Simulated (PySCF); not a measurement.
# Run report: C4H10O, NMR shielding calculation

The run: NMR shielding calculation of C4H10O, SMILES CC(C)CO. Method and program: GIAO wB97X-D/pcSseg-1 NMR shielding, non-relativistic, IEF-PCM chloroform (PySCF 2.14.0).

The geometry comes from this level: PBE0-D3(BJ)/def2-SVP. Figures and captions count atoms from 1; the log counts them from 0 in places.

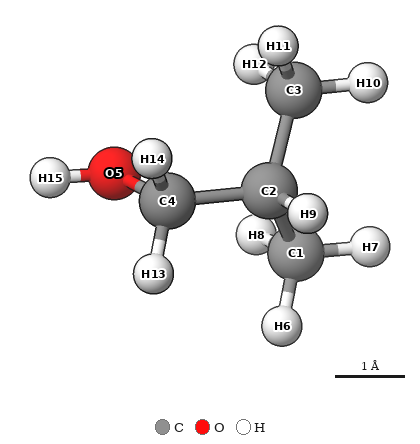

*The input geometry (ball-and-stick view, seen at an oblique angle; atoms are numbered from 1 in the order of the input).*

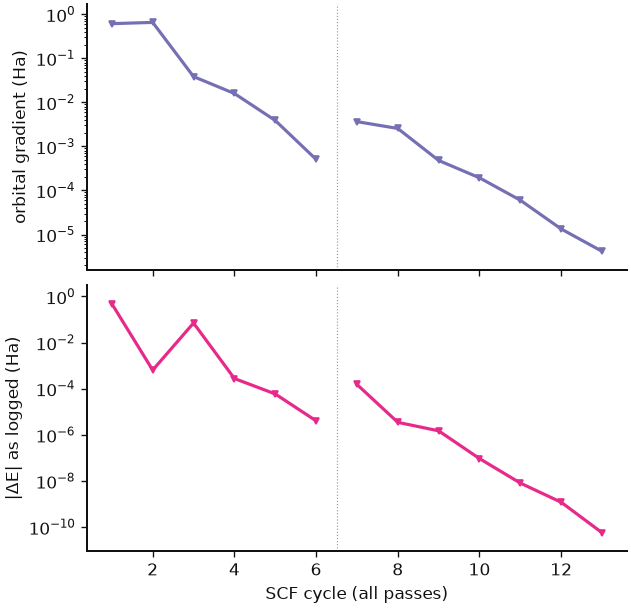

*Convergence of the self-consistent field: orbital gradient and size of the energy change against the SCF cycle. The dotted line marks the change from a coarse to the final integration grid.*

The first 6 cycles use a coarse grid, the final grid takes over at cycle 7, and the field converges after 13 cycles in all.

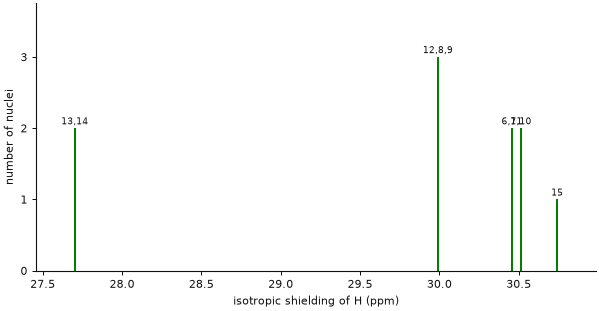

*Isotropic shieldings of the hydrogen nuclei in this fixed geometry, labelled by atom number; shielding grows to the right, so chemical shift grows to the left.*

The least shielded is H13 (27.7 ppm), the most shielded H15 (30.7 ppm).

The input that produced these results follows, with the program's output.

**Input**
```
{"job": {"xc": "wB97X-D", "basis": "pcSseg-1", "solvent": "chloroform", "kind": "nmr", "pop": false}, "charge": 0, "multiplicity": 1}
C     -1.104579    -1.037783    -0.152910
C     -0.262464     0.199929    -0.443275
C     -0.620566     1.352873     0.488561
C      1.224697    -0.119528    -0.374826
O      1.545342    -0.538148     0.927082
H     -0.884845    -1.849495    -0.864430
H     -2.179843    -0.811746    -0.220362
H     -0.895016    -1.413469     0.859818
H     -0.457373     0.518287    -1.483913
H     -1.692370     1.596038     0.426869
H     -0.052971     2.263313     0.238465
H     -0.387135     1.087899     1.530685
H      1.460126    -0.906050    -1.121499
H      1.801030     0.783731    -0.662312
H      2.490895    -0.701806     0.973820
```

The first line tells a small driver script what to run in PySCF; the rest is the geometry in Å.

Command:
```bash
OMP_NUM_THREADS=1 python <driver script> task.json out
```

**Log**
```
coarse grid: 11632 points
cycle   1  E = -233.4559427165  dE =  4.835e-01  |g| = 6.122e-01  |ddm| = 3.072e+00
cycle   2  E = -233.4553007788  dE =  6.419e-04  |g| = 6.540e-01  |ddm| = 8.086e-01
cycle   3  E = -233.5259325803  dE = -7.063e-02  |g| = 3.851e-02  |ddm| = 4.287e-01
cycle   4  E = -233.5262099267  dE = -2.773e-04  |g| = 1.591e-02  |ddm| = 3.494e-02
cycle   5  E = -233.5262691666  dE = -5.924e-05  |g| = 3.886e-03  |ddm| = 1.507e-02
cycle   6  E = -233.5262732138  dE = -4.047e-06  |g| = 5.086e-04  |ddm| = 3.704e-03
final grid: 109760 points
cycle   7  E = -233.5698475079  dE = -1.534e-04  |g| = 3.656e-03  |ddm| = 3.702e-02
cycle   8  E = -233.5698509951  dE = -3.487e-06  |g| = 2.559e-03  |ddm| = 8.360e-03
cycle   9  E = -233.5698524857  dE = -1.491e-06  |g| = 4.807e-04  |ddm| = 2.019e-03
cycle  10  E = -233.5698525791  dE = -9.339e-08  |g| = 1.940e-04  |ddm| = 1.233e-03
cycle  11  E = -233.5698525872  dE = -8.078e-09  |g| = 6.011e-05  |ddm| = 1.949e-04
cycle  12  E = -233.5698525884  dE = -1.191e-09  |g| = 1.339e-05  |ddm| = 1.245e-04
cycle  13  E = -233.5698525884  dE = -5.696e-11  |g| = 4.161e-06  |ddm| = 1.921e-05
converged SCF energy = -233.5698525884

GIAO shielding tensors (ppm)
atom      isotropic    diamagn.    paramagn.     s11        s22        s33       span
  0 C      164.650     247.220     -82.570    143.924    163.300    186.727     42.804
  1 C      153.506     244.818     -91.311    149.106    150.549    160.865     11.759
  2 C      164.584     247.146     -82.562    143.748    163.242    186.760     43.012
  3 C      115.121     243.501    -128.379    100.589    105.849    138.926     38.337
  4 O      322.284     389.933     -67.649    287.655    295.177    384.021     96.367
  5 H       30.455      29.788       0.667     26.250     27.614     37.502     11.252
  6 H       30.513      29.723       0.790     26.097     28.686     36.757     10.660
  7 H       29.982      30.082      -0.100     25.989     29.448     34.510      8.522
  8 H       30.026      31.396      -1.370     26.345     27.792     35.941      9.596
  9 H       30.516      29.674       0.842     26.099     28.696     36.752     10.653
 10 H       30.460      29.722       0.738     26.250     27.625     37.504     11.254
 11 H       29.964      30.030      -0.066     25.983     29.431     34.480      8.497
 12 H       27.695      30.185      -2.491     23.453     27.082     32.549      9.096
 13 H       27.709      30.239      -2.529     23.495     27.108     32.525      9.030
 14 H       30.743      30.351       0.391     20.760     26.205     45.264     24.504
```

**Results in brief**

```json
{"quantity": "outcome", "value": "converged"}
{"quantity": "total energy", "value": "−233.569853 hartree"}
{"quantity": "HOMO", "value": "−9.64 eV"}
{"quantity": "LUMO", "value": "3.25 eV"}
{"quantity": "dipole moment", "value": "1.93 D"}
{"quantity": "isotropic shielding, C", "value": "115.1 to 164.7 ppm"}
{"quantity": "isotropic shielding, O", "value": "322.3 ppm"}
{"quantity": "isotropic shielding, H", "value": "27.7 to 30.7 ppm"}
{"quantity": "hardware", "value": "1 CPU thread, shared host"}
{"quantity": "wall time", "value": "14 s"}
{"quantity": "peak memory", "value": "0.77 GiB"}
```

Hardware: one thread of Arm Neoverse V1. The machine was shared with other jobs.
